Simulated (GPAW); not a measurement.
# Fe2 Mo7 Fe2 110: which magnetic order is lowest

Does Fe2 Mo7 Fe2 110 prefer parallel or opposed moments, or none?

Main program and level: GPAW 26.7.0; PBE; plane waves with GPAW's PAW setups, scalar-relativistic.

**1. Set-up**

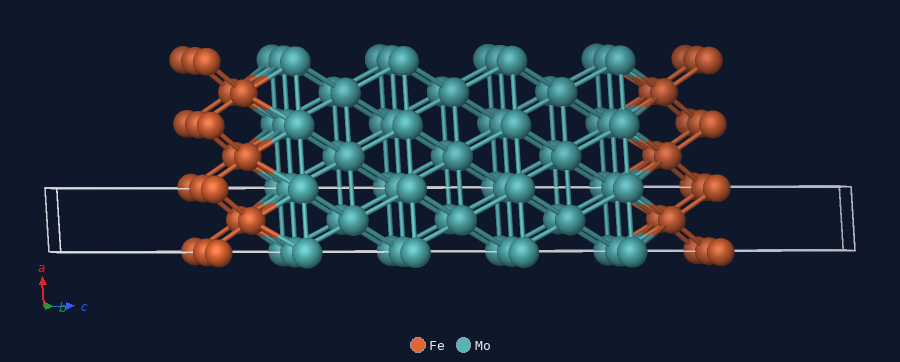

The starting structure, seen from the side, with the c axis across the page (iron orange, molybdenum teal). 3×2×1 cells are drawn. Bonds to atoms that aren't drawn are left out. Some periodic images of atoms are drawn too.

The cell holds 11 atoms: 4 Fe and 7 Mo. Its edges and angles: a = 2.725 Å, b = 2.725 Å, c = 32.629 Å, α = 90.0°, β = 90.0°, γ = 109.5°. ideal sites on the substrate's mesh, layer spacings from atomic volumes, unrelaxed, 12 A of vacuum. Vacuum lies along c.

**2. Order 1, typed as ferro ++++**

The parallel start comes first: it fits the smallest cell, keeps the most symmetry and shows whether parallel moments form.

The input, order1.py:

```python
import json
import numpy as np
from ase import Atoms
from ase.parallel import paropen, parprint
from gpaw import GPAW

atoms = Atoms(['Fe', 'Fe', 'Mo', 'Mo', 'Mo', 'Mo', 'Mo', 'Mo', 'Mo', 'Fe', 'Fe'],
    cell=[[1.5735, -2.225265, 0.0],
         [1.5735, 2.225265, 0.0],
         [0.0, 0.0, 32.62857]],
    scaled_positions=[[0.0, 0.0, 0.183888],
         [0.5, 0.5, 0.23553],
         [0.0, 0.0, 0.295444],
         [0.5, 0.5, 0.363629],
         [0.0, 0.0, 0.431815],
         [0.5, 0.5, 0.5],
         [0.0, 0.0, 0.568185],
         [0.5, 0.5, 0.636371],
         [0.0, 0.0, 0.704556],
         [0.5, 0.5, 0.76447],
         [0.0, 0.0, 0.816112]],
    pbc=True,
    magmoms=[2.6, 2.6, 0.0, 0.0, 0.0, 0.0, 0.0, 0.0, 0.0, 2.6, 2.6])
atoms.calc = GPAW(mode={'name': 'pw', 'ecut': 450},
    xc='PBE',
    kpts={'size': (20, 20, 1), 'gamma': True},
    occupations={'name': 'fermi-dirac', 'width': 0.05},
    convergence={'density': 1e-05, 'energy': 1e-05},
    maxiter=200,
    mixer={'name': 'pulay', 'beta': 0.03, 'nmaxold': 8, 'weight': 100},
    symmetry={'tolerance': 1e-4},
    txt='order1.txt')
e = atoms.get_potential_energy(force_consistent=True)
res = {'free_energy': e, 'energy_sigma0': atoms.get_potential_energy(), 'fermi_energy': atoms.calc.get_fermi_level()}
res['moments'] = atoms.get_magnetic_moments().tolist()
res['total'] = atoms.get_magnetic_moment()
parprint('site moments (muB):', np.round(res['moments'], 3))
parprint(f"total moment: {res['total']:.3f} muB")
parprint(f'free energy: {e:.6f} eV')
atoms.calc.write('order1.gpw')
with paropen('results.json', 'w') as f:
    json.dump(res, f)
```

Command:

```sh
> OMP_NUM_THREADS=1 mpirun -n 8 gpaw python order1.py > order1.log
```

Numbers of over 12 decimals in the logs are rounded to 6 here.

Output:

```text
site moments (muB): [ 2.789  2.151 -0.123  0.007 -0.     0.004 -0.     0.007 -0.123  2.151
  2.789]
total moment: 9.806 muB
free energy: -112.111692 eV

--- order1.txt ---
Input parameters:
  mode=PW(ecut=450),
  convergence={'density': 1e-05, 'energy': 1e-05},
  kpts=MonkhorstPack(size=(20, 20, 1), gamma=True),
  maxiter=200,
  mixer=Pulay(name='pulay', nmaxold=8, beta=0.03, weight=100, sigma=0.015, g_ss=None),
  occupations=Occupations(name='fermi-dirac', width=0.05),
  symmetry=Symmetry(tolerance=0.0001),
  xc=XC(name='PBE')

Diagonalizing LCAO Hamiltonian
Converting LCAO to pw mode

       Fe

           Fe

       Mo

           Mo

       Mo

           Mo

       Mo

           Mo

       Mo

           Fe

       Fe

Atoms  # Å, Bohr magnetons
|    | symbol |        x |        y |         z |    initial magnetic moments |
|----|--------|----------|----------|-----------|-----------------------------|
|  0 |     Fe | 0.000000 | 0.000000 |  6.000002 | ( 0.0000,  0.0000,  2.6000) |
|  1 |     Fe | 1.573500 | 0.000000 |  7.685007 | ( 0.0000,  0.0000,  2.6000) |
|  2 |     Mo | 0.000000 | 0.000000 |  9.639915 | ( 0.0000,  0.0000,  0.0000) |
|  3 |     Mo | 1.573500 | 0.000000 | 11.864694 | ( 0.0000,  0.0000,  0.0000) |
|  4 |     Mo | 0.000000 | 0.000000 | 14.089506 | ( 0.0000,  0.0000,  0.0000) |
|  5 |     Mo | 1.573500 | 0.000000 | 16.314285 | ( 0.0000,  0.0000,  0.0000) |
|  6 |     Mo | 0.000000 | 0.000000 | 18.539064 | ( 0.0000,  0.0000,  0.0000) |
|  7 |     Mo | 1.573500 | 0.000000 | 20.763876 | ( 0.0000,  0.0000,  0.0000) |
|  8 |     Mo | 0.000000 | 0.000000 | 22.988655 | ( 0.0000,  0.0000,  0.0000) |
|  9 |     Fe | 1.573500 | 0.000000 | 24.943563 | ( 0.0000,  0.0000,  2.6000) |
| 10 |     Fe | 0.000000 | 0.000000 | 26.628568 | ( 0.0000,  0.0000,  2.6000) |

Unit cell  # Å
| periodic |        x |         y |         z |   lengths |     angles |
|----------|----------|-----------|-----------|-----------|------------|
|      yes | 1.573500 | -2.225265 |  0.000000 |  2.725382 |  90.000000 |
|      yes | 1.573500 |  2.225265 |  0.000000 |  2.725382 |  90.000000 |
|      yes | 0.000000 |  0.000000 | 32.628570 | 32.628570 | 109.471220 |

Number of symmetries: 8

BZ-sampling:
  Number of BZ points: 400
  Number of IBZ points: 111

  Monkhorst-Pack size: [20, 20, 1]
  Monkhorst-Pack shift: [0.025, 0.025, 0.0]

K-points  # in reciprocal-cell coordinates
|     |                                coordinates |     weight |
|-----|--------------------------------------------|------------|
|   0 | ( -0.00000000,  -0.00000000,   0.00000000) | 0.00250000 |
|   1 | (  0.05000000,  -0.05000000,   0.00000000) | 0.00500000 |
|   2 | (  0.05000000,  -0.00000000,   0.00000000) | 0.01000000 |
|   3 | (  0.05000000,   0.05000000,   0.00000000) | 0.00500000 |
|   4 | (  0.10000000,  -0.10000000,   0.00000000) | 0.00500000 |
|   5 | (  0.10000000,  -0.05000000,   0.00000000) | 0.01000000 |
|   6 | (  0.10000000,  -0.00000000,   0.00000000) | 0.01000000 |
|   7 | (  0.10000000,   0.05000000,   0.00000000) | 0.01000000 |
|   8 | (  0.10000000,   0.10000000,   0.00000000) | 0.00500000 |
|   9 | (  0.15000000,  -0.15000000,   0.00000000) | 0.00500000 |
| ... |                                            |            |
| 110 | (  0.50000000,   0.50000000,   0.00000000) | 0.00250000 |

Plane wave coefficients: 5014
Cutoff: 450.000000 eV

Spin-components: 2 (collinear spins)
Bands:           89
Projectors:      66
Spin-degeneracy: 1
Datatype:        complex128

Parallelization:
  kpt:    8
  domain: 1
  band:   1

Density:
  Valence electrons: 130.0
  Components: 2
  Grid points: [ 14  14 160]
  Charge: 0.0  # |e|

Potential:
  Grid points: [ 14  14 160]

species:
  Fe:
    name:    Iron
    Z:       26.0
    valence: 8
    core:    18
    charge:  0.0  # [|e|]
    compensation charges:
      type: gauss
      rc: 0.33  # [Å]
      lmax: 2
    cutoffs:
      filter: 2.06  # [Å]
      core: 2.67  # [Å]
    projectors
    | kind |    occ | energy [eV] | rcut [Å] |
    |------|--------|-------------|----------|
    |   4s |  2.000 |      -5.291 |    1.164 |
    |   4p |  0.000 |      -1.326 |    1.058 |
    |   3d |  6.000 |      -7.505 |    1.058 |
    |    s |        |      21.920 |    1.164 |
    |    p |        |      25.885 |    1.058 |
    |    d |        |      19.706 |    1.058 |

    Using partial waves for Fe as LCAO basis

  Mo:
    name:    Molybdenum
    Z:       42.0
    valence: 14
    core:    28
    charge:  0.0  # [|e|]
    compensation charges:
      type: gauss
      rc: 0.38  # [Å]
      lmax: 2
    cutoffs:
      filter: 2.16  # [Å]
      core: 1.42  # [Å]
    projectors
    | kind |    occ | energy [eV] | rcut [Å] |
    |------|--------|-------------|----------|
    |   4s |  2.000 |     -64.307 |    1.238 |
    |   5s |  1.000 |      -4.084 |    1.238 |
    |   4p |  6.000 |     -38.491 |    1.296 |
    |   5p |  0.000 |      -1.044 |    1.296 |
    |   4d |  5.000 |      -3.754 |    1.296 |
    |    d |        |      23.458 |    1.296 |

    Using partial waves for Mo as LCAO basis

Reference energy: -909416.326820  # eV

eigensolver:
  PPCG
  Converge bands: occupied
  niter=2

density mixing:
  Pulay-Mixer
  Linear mixing parameters: 0.03
  Old densities: 8
  Fourier metric: weight=100, sigma=0.015

occupation numbers:
  Fermi-Dirac:
    width: 0.0500  # eV

poisson solver:
  ecut: 3600.000000  # eV

xc functional:
  name: PBE with 2 nearest neighbor stencil

convergence criteria:
- Maximum integral of absolute [dens]ity change: 1e-05 electrons / valence electron
- Maximum [total energy] change in last 3 cyles: 1e-05 eV / valence electron
- Maximum integral of absolute [eigenst]ate change: 4e-08 eV^2 / valence electron
maximum number of iterations: 200

SCF iterations
|iter     |      energy | eigst |  dens |  magmom |
|---------|-------------|-------|-------|---------|
|iter:   1|       0s | -122.149530 | +0.53 |       | +10.4211|
|iter:   2|      24s | -134.964344 | -0.60 | -0.84 | +10.3482|
|iter:   3|      49s | -119.528082 | -0.99 | -0.68 | +10.3283|
|iter:   4|      73s | -117.661507 | -1.77 | -0.93 | +10.2390|
|iter:   5|      98s | -114.986108 | -1.47 | -1.00 | +10.0921|
|iter:   6|     122s | -112.790724 | -1.07 | -1.09 |  +9.8512|
|iter:   7|     147s | -112.678504 | -1.30 | -1.27 |  +9.8041|
|iter:   8|     171s | -112.133044 | -2.06 | -1.32 |  +9.7433|
|iter:   9|     196s | -112.013045 | -2.02 | -1.43 |  +9.7440|
|iter:  10|     220s | -111.946922 | -2.42 | -1.53 |  +9.6980|
[... 25 iterations left out ...]
|iter:  36|     846s | -112.079186c| -7.54c| -4.14 |  +9.8041|
|iter:  37|     856s | -112.079188c| -7.87c| -4.24 |  +9.8044|
|iter:  38|     880s | -112.079191c| -7.68c| -4.26 |  +9.8051|
|iter:  39|     890s | -112.079190c| -7.98c| -4.41 |  +9.8051|
|iter:  40|     901s | -112.079190c| -7.68c| -4.49 |  +9.8051|
|iter:  41|     912s | -112.079190c| -7.76c| -4.64 |  +9.8052|
|iter:  42|     923s | -112.079190c| -8.01c| -4.74 |  +9.8053|
|iter:  43|     934s | -112.079191c| -8.15c| -4.79 |  +9.8054|
|iter:  44|     945s | -112.079191c| -8.07c| -4.86 |  +9.8055|
|iter:  45|     956s | -112.079191c| -8.30c| -5.02c|  +9.8056|

Converged in 45 steps
Energy contributions relative to reference atoms: (reference = -909416.326820)

Energy contributions:
  Kinetic:         -49.415608
  Coulomb:          17.107390
  Zero:             -1.258572
  External:          0.000000
  Xc:              -78.479901
  Entropy:          -0.065001
  Spinorbit:         0.000000
  ----------------------------
  Free energy:    -112.111692
  Extrapolated:   -112.079191

dipole moment: (-62.383771, -0.000000, -0.000618)  # |e|*Ang

Total magnetic moment: (0.000000, 0.000000, 9.805558)

Local magnetic moments
|        x |        y |         z |
|----------|----------|-----------|
| 0.000000 | 0.000000 |  2.789091 |  # Fe   0
| 0.000000 | 0.000000 |  2.150519 |  # Fe   1
| 0.000000 | 0.000000 | -0.122680 |  # Mo   2
| 0.000000 | 0.000000 |  0.007259 |  # Mo   3
| 0.000000 | 0.000000 | -0.000156 |  # Mo   4
| 0.000000 | 0.000000 |  0.003724 |  # Mo   5
| 0.000000 | 0.000000 | -0.000156 |  # Mo   6
| 0.000000 | 0.000000 |  0.007259 |  # Mo   7
| 0.000000 | 0.000000 | -0.122680 |  # Mo   8
| 0.000000 | 0.000000 |  2.150519 |  # Fe   9
| 0.000000 | 0.000000 |  2.789091 |  # Fe  10

Fermi level: 7.274
Eigenvalues  # (at kpt = [-0.000, -0.000, 0.000])
| band index |      eig [eV] | occ [0-1] |      eig [eV] | occ [0-1] |
|------------|---------------|-----------|---------------|-----------|
|          0 |       -54.044 |     1.000 |       -54.044 |     1.000 |
|        ... |               |           |               |           |
|         59 |         5.724 |     1.000 |         7.041 |     0.991 |
|         60 |         5.734 |     1.000 |         7.337 |     0.222 |
|         61 |         5.847 |     1.000 |         7.450 |     0.029 |
|         62 |         5.870 |     1.000 |         7.450 |     0.029 |
|         63 |         5.883 |     1.000 |         7.459 |     0.024 |
|         64 |         6.019 |     1.000 |         8.057 |     0.000 |
|         65 |         6.027 |     1.000 |         8.114 |     0.000 |
|         66 |         6.211 |     1.000 |         8.115 |     0.000 |
|         67 |         6.230 |     1.000 |         8.125 |     0.000 |
|         68 |         6.288 |     1.000 |         8.233 |     0.000 |
|         69 |         6.442 |     1.000 |         8.334 |     0.000 |
|         70 |         6.446 |     1.000 |         8.359 |     0.000 |
|         71 |         6.949 |     0.999 |         8.380 |     0.000 |
|         72 |         7.153 |     0.919 |         8.526 |     0.000 |
|         73 |         7.750 |     0.000 |         8.540 |     0.000 |
|        ... |               |           |               |           |
|         88 |         9.166 |     0.000 |         9.566 |     0.000 |

No gap
No difference between direct/indirect transitions
```

It took 17 min on 8 MPI ranks of Arm Neoverse V1, shared host; peak memory 3.6 GiB; 2.2 h of CPU time.

Spin moment in the augmentation sphere by atom:

```csv
atom,spin moment in the augmentation sphere (μB)
Fe1,2.79
Fe2,2.15
Mo3,-0.12
Mo4,0.01
Mo5,0.00
Mo6,0.00
Mo7,0.00
Mo8,0.01
Mo9,-0.12
Fe10,2.15
Fe11,2.79
```

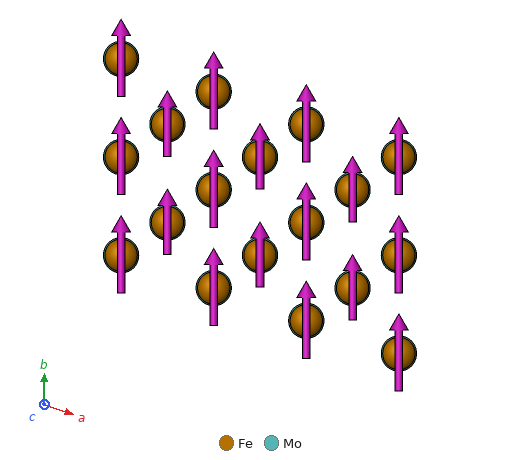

Spin moment in the augmentation sphere as arrows, the longest 2.79 μB. Up and down stand for the sign. Arrows give size and sign along the axis of quantisation, drawn up and down the page. 3×2×1 cells are drawn. Some periodic images of atoms are drawn too.

This step gave:

```
magnetization : 9.806 μB
final state   : ferromagnetic
```

After 45 cycles the largest moment stands at 2.79 μB.

(Continued in part 2 of 2.)

[Logs and program files are shortened in this print: banners, set-up blocks, solver, clock and traceback lines can be left out without a mark of their own.]

[Logs are printed without paths, hosts, clocks, repeated set-up lines and the standing remarks that a program may print on its own settings, such as how far it seeks lower states.]

[Hosts, paths, dates, database ids (printed as entryN), source tags and the programs' standing remarks are cut or masked in the printed files.]

[Where a cell is said to come from a database of computed structures, the database is the Materials Project.]
